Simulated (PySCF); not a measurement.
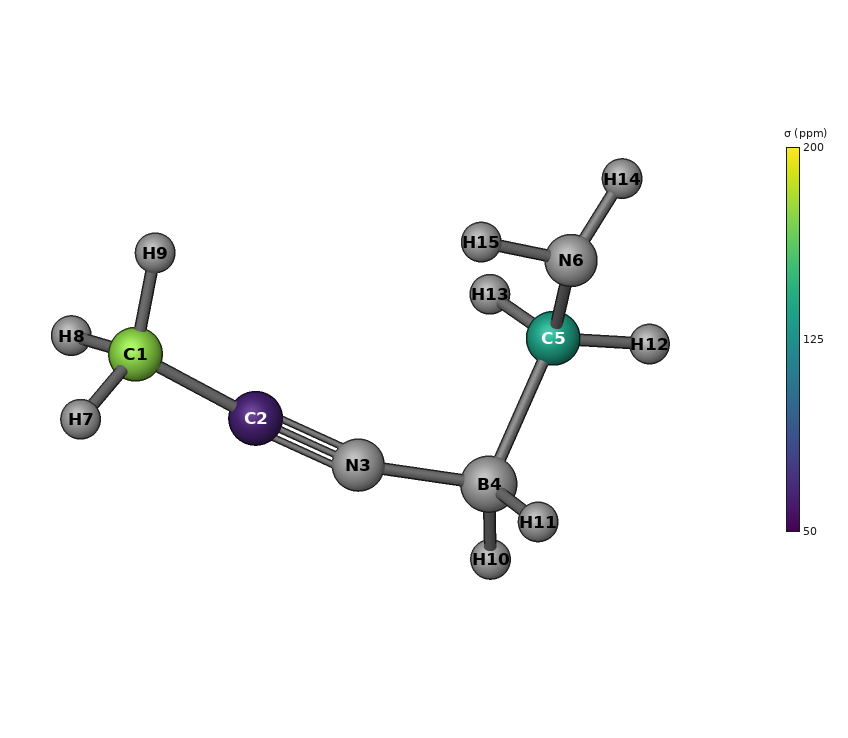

Atoms are coloured by their isotropic NMR shieldings (C only, the others grey). Geometry: a distorted geometry made from a computed GFN2-xTB structure, not a minimum. Level of theory: GIAO PBE0/pcSseg-1 NMR shielding, non-relativistic, gas phase (PySCF 2.14.0).

List the isotropic NMR shieldings of the C atoms.

| atom | σ (ppm) |
| --- | --- |
| C1 | 174.1 |
| C2 | 64.4 |
| C5 | 136.7 |

Timing: the PBE0/pcSseg-1 NMR shielding run behind this (15 atoms in its input) took 21 s on one thread of Arm Neoverse V1, with a peak memory of 0.7 GiB. The host was shared with other jobs.
